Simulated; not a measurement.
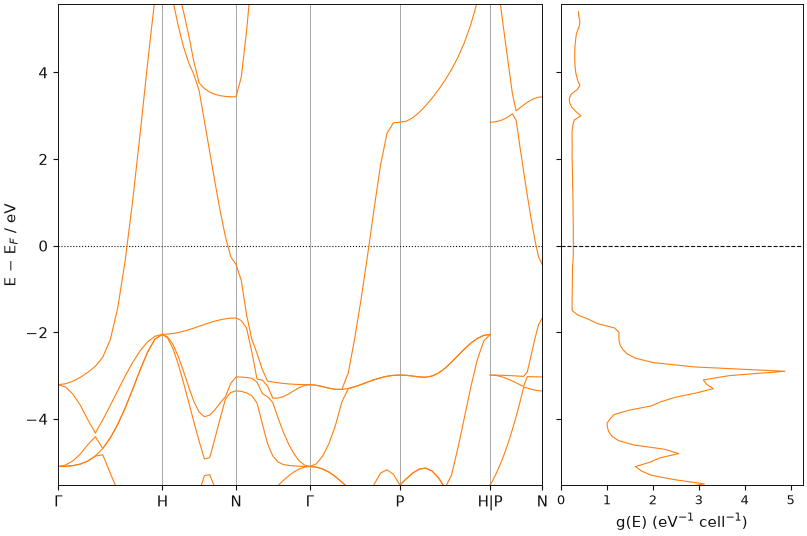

Band structure and density of states. Energies are counted from the Fermi level.

Question: Which of these calculations gave it?
A. Au, space group Im-3m (No. 229), 1 atom in the cell, bcc type; r2SCAN
B. Yb, space group P6_3/mmc, 2 atoms in the cell, hcp type; PBE+SOC
C. HfRh₃, space group Pm-3m, 4 atoms in the cell, AuCu3 type; PBE

Answer: A. A metal: 1 band crosses the Fermi level along this path. Bands cross the Fermi level on Γ–H, H–N, Γ–P and P–N, and not on N–Γ and P–H. A body-centred cubic lattice: the path Γ–H–N–Γ–P–H|P–N runs through the special points of its Brillouin zone.

DFT r2SCAN, scalar-relativistic, plane waves, PAW, no spin polarisation, 18×18×18 k mesh, 600 eV cutoff.

Spin-orbit coupling is left out, which matters for Au.

Run times: 3 timed runs behind this needed 14 s to 3.5 min of wall time each, on 2 to 4 threads of Arm Neoverse V2 (where recorded). Some hosts were shared, so the times are rough. The program was a development build.
